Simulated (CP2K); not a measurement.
# SnNH2F (SMILES [NH2][Sn][F]): GFN1-xTB

What is the energy change on altering one bond length of SnNH2F at GFN1-xTB? 

The calculation is run with CP2K 2026.2.

2 further runs of the same task are left out: 2 set aside as unsound or not needed. Runs told in other sessions of the task aren't counted.

## Step 1: The system as given

SnNH2F has 5 atoms, charge 0, and is taken as a singlet. As SMILES, `[NH2][Sn][F]`. The shape is that of a PBE0-D4/def2-TZVP optimisation. This is one conformer, not always the lowest.

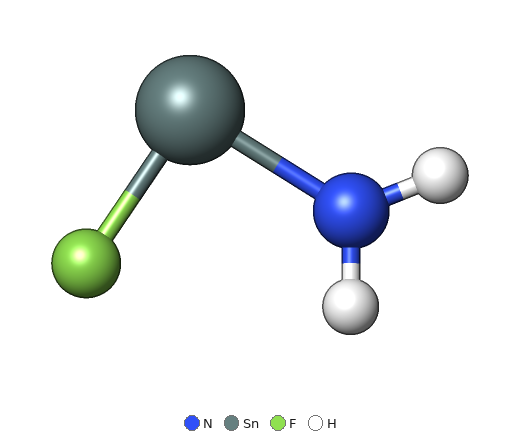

The structure, seen from a chosen angle (nitrogen blue, tin teal, fluorine green, hydrogen white).

## Step 2: The energy at GFN1-xTB

Contents of job.inp:

```
&GLOBAL
   PROJECT_NAME job
   RUN_TYPE ENERGY
   PRINT_LEVEL MEDIUM
&END GLOBAL

&FORCE_EVAL
   METHOD QUICKSTEP
   &DFT
      CHARGE 0
      MULTIPLICITY 1
      &QS
         METHOD XTB
         EPS_DEFAULT 1.0E-10
         &XTB
            GFN_TYPE 1
            CHECK_ATOMIC_CHARGES F
         &END XTB
      &END QS
      &POISSON
         PERIODIC NONE
         POISSON_SOLVER ANALYTIC
      &END POISSON
      &SCF
         SCF_GUESS ATOMIC
         EPS_SCF 1.0E-06
         MAX_SCF 50
         &OT ON
            MINIMIZER DIIS
            PRECONDITIONER FULL_ALL
         &END OT
         &OUTER_SCF
            EPS_SCF 1.0E-06
            MAX_SCF 10
         &END OUTER_SCF
      &END SCF
      &PRINT
         &MOMENTS
            PERIODIC F
            REFERENCE COM
            MAX_MOMENT 1
         &END MOMENTS
         &MO_CUBES
            NLUMO 5
            NHOMO -1
            WRITE_CUBE F
         &END MO_CUBES
         &HIRSHFELD OFF
         &END HIRSHFELD
      &END PRINT
   &END DFT
   &SUBSYS
      &CELL
         ABC [angstrom] 17.7 19.1 18.6
         PERIODIC NONE
      &END CELL
      &COORD
         N     -0.302900     0.495500    -0.393300
         Sn     0.338900    -0.053700     1.423200
         F      0.966900    -1.775900     0.754300
         H     -0.746800     1.369300    -0.629100
         H     -0.206200    -0.108900    -1.196600
      &END COORD
      &TOPOLOGY
         &CENTER_COORDINATES
         &END CENTER_COORDINATES
      &END TOPOLOGY
   &END SUBSYS
&END FORCE_EVAL
```

On the command line:

```console
$ OMP_NUM_THREADS=1 cp2k.psmp -i job.inp > job.out 2>&1
```

The log of the run:

```text
CP2K| version string:                                       CP2K version 2026.2
[...]
 GLOBAL| Method name                                                        CP2K
[...]
 GLOBAL| Run type                                                         ENERGY
[...]
                             - Atoms:                                          5
[...]
                             - Spherical basis functions:                     21
[...]
 Number of electrons:                                                         18
[...]
     1 OT DIIS     0.15E+00    0.0     0.11001435       -11.8482388715 -1.18E+01
[...]
    11 OT DIIS     0.15E+00    0.0     0.00000033       -11.9634258348 -3.67E-11
  *** SCF run converged in    11 steps ***
[...]
 TB_DIPOLE| Moment [Debye]         -0.99142539       3.04180640       1.72355624
 TB_DIPOLE| Derivative [a.u.]       0.00000000       0.00000000       0.00000000
[...]
 ENERGY| Total FORCE_EVAL ( QS ) energy [hartree]            -11.963425834810492
[...]
```

Run time: 0.32 s. Hardware: 1 thread of Arm Neoverse V2, shared host.

## Step 3: The distorted shape, same level

Contents of calc.inp:

```
&GLOBAL
    PROJECT calc
    RUN_TYPE ENERGY
    PRINT_LEVEL MEDIUM
&END
&FORCE_EVAL
    METHOD QS
    &DFT
        &QS
            METHOD XTB
            EPS_DEFAULT 1.0E-10
            &XTB
                GFN_TYPE 1
                CHECK_ATOMIC_CHARGES F
            &END
        &END
        &POISSON
            PERIODIC NONE
            POISSON_SOLVER ANALYTIC
        &END
        &SCF
            SCF_GUESS ATOMIC
            EPS_SCF 1.0E-06
            MAX_SCF 50
            &OT
                MINIMIZER DIIS
                PRECONDITIONER FULL_ALL
            &END
            &OUTER_SCF
                EPS_SCF 1.0E-06
                MAX_SCF 10
            &END
        &END
        ! extra output
        &PRINT
            &MOMENTS
                PERIODIC F
                REFERENCE COM
                MAX_MOMENT 1
            &END
            &MO_CUBES
                NLUMO 5
                NHOMO -1
                WRITE_CUBE F
            &END
            &HIRSHFELD OFF
            &END
        &END
    &END
    &SUBSYS
        &CELL
            ABC 18.1 19.8 18.6
            PERIODIC NONE
        &END
        &COORD
            N      0.052220    -0.203541    -0.204660
            Sn     0.694020    -0.752741     1.611840
            F      1.322020    -2.474941     0.942940
            H     -0.746800     1.369300    -0.629100
            H      0.148920    -0.807941    -1.007960
        &END
        &TOPOLOGY
            &CENTER_COORDINATES
            &END
        &END
    &END
&END
```

On the command line:

```console
$ OMP_NUM_THREADS=1 cp2k.psmp calc.inp > calc.out
```

The log of the run:

```text
CP2K| version string:                                       CP2K version 2026.2
[...]
 GLOBAL| Method name                                                        CP2K
[...]
 GLOBAL| Run type                                                         ENERGY
[...]
                             - Atoms:                                          5
[...]
                             - Spherical basis functions:                     21
[...]
 Number of electrons:                                                         18
[...]
     1 OT DIIS     0.15E+00    0.0     0.18729276       -11.6349867489 -1.16E+01
[...]
    14 OT DIIS     0.15E+00    0.0     0.00000090       -11.8265931655 -1.58E-11
  *** SCF run converged in    14 steps ***
[...]
 TB_DIPOLE| Moment [Debye]         -0.83377228       2.78203846       1.91179602
 TB_DIPOLE| Derivative [a.u.]       0.00000000       0.00000000       0.00000000
[...]
 ENERGY| Total FORCE_EVAL ( QS ) energy [hartree]            -11.826593165547262
[...]
```

It took 0.32 s on 1 thread of Arm Neoverse V2, shared host.

## Step 4: Results

Level: GFN1-xTB.

| quantity | value |
| --- | --- |
| first shape: total energy | -11.96343 Eh |
| first shape: dipole moment (from atomic charges alone) | 3.63 D |
| first shape: HOMO energy | -10.86 eV |
| first shape: dispersion energy | -2.76 kJ/mol |
| distorted shape: total energy | -11.82659 Eh |
| distorted shape: dipole moment (from atomic charges alone) | 3.48 D |
| distorted shape: HOMO energy | -10.95 eV |
| distorted shape: dispersion energy | -3.22 kJ/mol |
| energy change with the N1–H4 bond stretched from 1.008 to 1.815 Å | 3.723 eV |

**Reading.** One bond (distorted shape) is far stretched, which a spin-restricted single reference describes badly. With the N1–H4 bond stretched from 1.008 to 1.815 Å the energy rises by 3.72 eV (359 kJ/mol). The first shape isn't relaxed at this level, so the change isn't measured from a minimum. A restricted reference can't describe the breaking bond well at this length. The dipole (first shape) comes from point charges on the atoms alone, without atomic dipoles, so it is partial. The dipole (distorted shape) comes from point charges on the atoms alone, without atomic dipoles, so it is partial.
